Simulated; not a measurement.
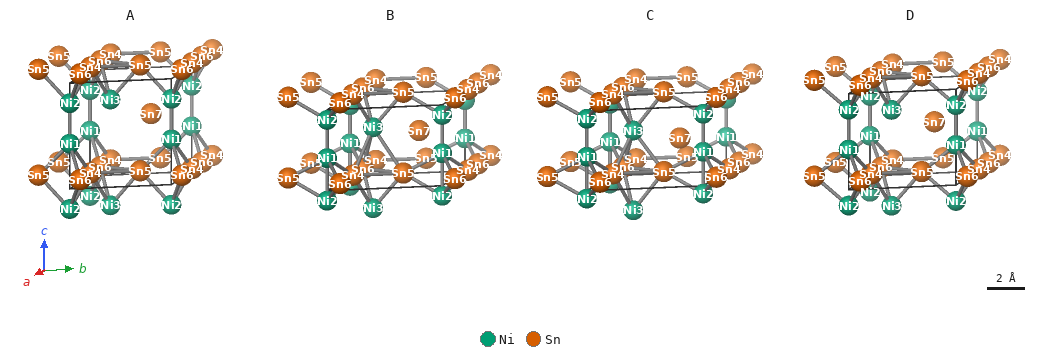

4 geometries from one relaxation of crystalline Ni3Sn4 (a generated structure, set up in P3m1) (coarse preliminary run), in shuffled order. The picture is a ball-and-stick view of the cell of the calculation, seen slightly off an axis.

These are results of DFT PBE, scalar-relativistic, plane waves, PAW, not measurements. Set-up: plane-wave cutoff 420 eV; k-point mesh 3 × 3 × 4; occupations gaussian; smearing width 0.1 eV; no spin polarisation; cell and atoms relaxed; force threshold 0.04 eV/Å; at most 70 steps.

Q: Order the frames from highest to lowest energy.

A: A, D, B, C. They are steps 0, 4, 7, 16, at +0.897 eV per cell of the calculation, +0.681 eV per cell of the calculation, +0.151 eV per cell of the calculation relative to the last. Ni3 moves most relative to the cell: 0.52 Å along −c. Largest moves by element: Ni 0.52 Å, Sn 0.47 Å. Cell: a = b 5.898 → 6.750 Å (+14.4 %), c 5.842 → 4.404 Å (−24.6 %). Volume −1.3 %. Near-neighbour distances that change, for instance: Ni3–Sn4 4.236 → 2.803 Å, Ni1–Ni2 3.606 → 2.305 Å, Ni3–Sn4 (another image) 2.561 → 2.765 Å, Ni1–Ni2 (another image) 2.236 → 2.100 Å. New bonds form: Ni1–Ni2 (3.61 → 2.30 Å). Among the angles between lasting bonds that change: Ni1–Sn4–Ni2 92.0° → 55.4°, Sn4–Ni2–Sn5 73.3° → 99.9°, Sn4–Ni1–Sn5 74.6° → 100.3°. The space group stays P3m1 (No. 156). The energy falls by 0.897 eV per cell of the calculation in 13 accepted moves (16 points after the start). The largest force component goes from 0.4 to 0.0055 eV/Å. The pressure goes from 0.03 to 0.01 GPa. The line search rejected the trial step at point 9 of the run. At 2 points the geometry stayed and the basis and grid were re-selected for the new cell (energy shift of 49.0 meV per cell of the calculation at most each time).

The PBE cell relaxation behind this (7 atoms in its input) took 96 s (wall time) on 4 threads of Intel Xeon at 2.7 GHz, with a peak memory of 0.64 GiB. Launch command: `dft run input.yaml --threads 4 --pin off --max-ram 8192MiB --backend cpu --events-out ev --progress --plain --runs-dir out`. The host was shared with other jobs. The program was a development build.
